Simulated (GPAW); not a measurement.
# Where the electrons go in AlFe

AlFe, cubic, space group Pm3̄m (No. 221), a = 2.885 Å. Plotted is the PBE density from GPAW (a 450 eV cutoff and 8 × 8 × 8 k-points) minus the superposed densities of free spherical atoms, in a plane that holds the shortest Fe–Al distance. The geometry is the one relaxed with PBE. The run is spin-polarised and started ferromagnetic. Red marks more electrons than in the free atoms, blue fewer; grey discs hide the 0.65 Å about each nucleus in or near the plane.

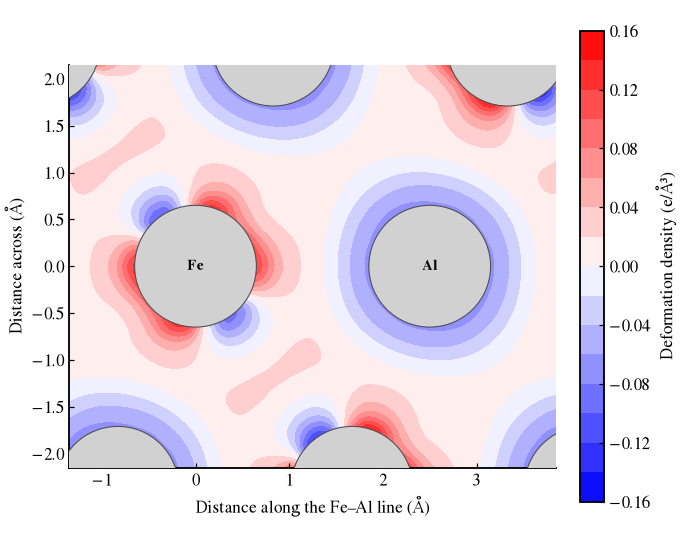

Fe and Al are 2.50 Å apart. Halfway between them the deformation density is 0.010 e/Å³. Counted over the region closer to an atom than to any other, the charges are Fe −0.17 e and Al +0.17 e (positive where electrons were lost).

Values given without a source come from calculations.

Cost of the run (GPAW, SCF and density, PBE, spin-polarised, AlFe, 2 atoms, k-mesh 8×8×8, cutoff 450 eV): 8.5 s of wall time on 4 MPI ranks of Arm Neoverse V1, shared host.
